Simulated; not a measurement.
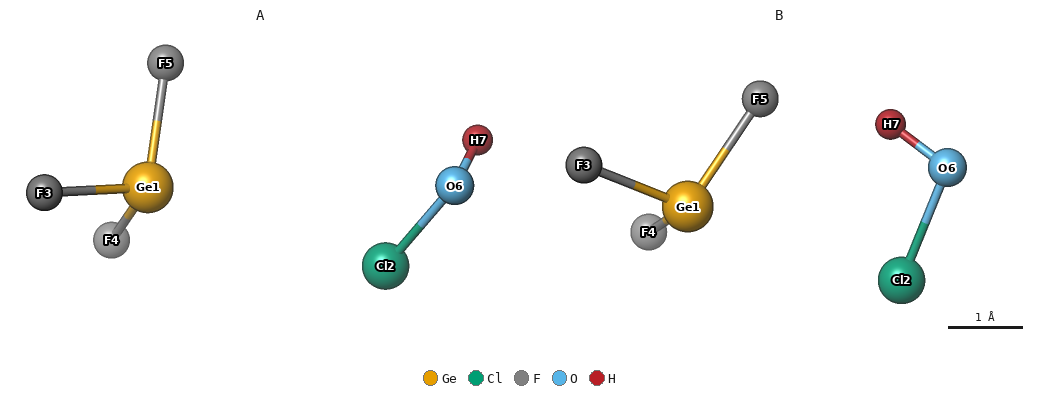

Two geometries of GeHOClF₃ (multiplicity 2), drawn at one scale. One is the start of a relaxation, the other its converged end. A ball-and-stick model, seen at a tilt.

These are results of UKS B3LYP/def2-SVP, not measurements. Settings: collinear spin; force threshold 0.03 eV/Å; at most 50 steps.

### Which geometry has the lower energy?

Structure B is the relaxed one. The run was meant to prepare an end point of a later path (reaction) calculation, from a guessed geometry; whether the relaxed structure still is that end point isn't judged here. The largest move after the best rigid fit is that of H7, 1.47 Å. Largest moves by element: H 1.47 Å, F 1.16 Å, O 0.56 Å, Ge 0.39 Å, Cl 0.20 Å. Near-neighbour distances that change, for instance: Ge1–Cl2 3.414 → 3.091 Å, Cl2–O6 1.650 → 1.711 Å, Ge1–F5 1.744 → 1.772 Å, O6–H7 0.977 → 0.984 Å. Among the angles between lasting bonds that change: Cl2–O6–H7 104.9° → 101.8°, F3–Ge1–F5 105.8° → 103.4°. The energy falls by 26.8 kJ/mol in 15 accepted moves (17 points after the start). Largest force component: 1.4 eV/Å at the start, 0.0069 eV/Å at the end. The line search rejected the trial steps at points 3, 15 of the run, counted from 0. Cost: 79 s on 4 threads of Intel(R) Xeon(R) Platinum 8259CL CPU @ 2.50GHz (Skylake/Cascade Lake) (shared host), peak memory 0.43 GiB.

Limits of the set-up: the start holds two separate molecules, 3.4 Å apart at their closest, whose relative position is a soft coordinate and is computed without a dispersion correction.
